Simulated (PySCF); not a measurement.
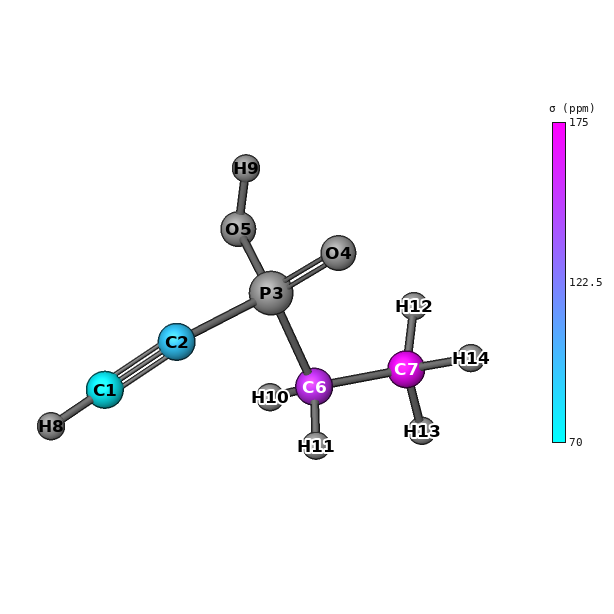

Atoms are coloured by their isotropic NMR shieldings (C only, the others grey). Geometry: a distorted geometry made from a computed GFN2-xTB structure, not a minimum. Method: GIAO PBE0/pcSseg-1 NMR shielding, non-relativistic, gas phase (PySCF 2.14.0).

List the isotropic NMR shieldings of the C atoms.

| atom | σ (ppm) |
| --- | --- |
| C1 | 74.6 |
| C2 | 91.7 |
| C6 | 154.4 |
| C7 | 170.7 |

Run time: the PBE0/pcSseg-1 NMR shielding run behind this (14 atoms in its input) took 20 s of wall time on one thread of Arm Neoverse V1, with a peak memory of 0.73 GiB. The host was shared with other jobs, which can slow a run.
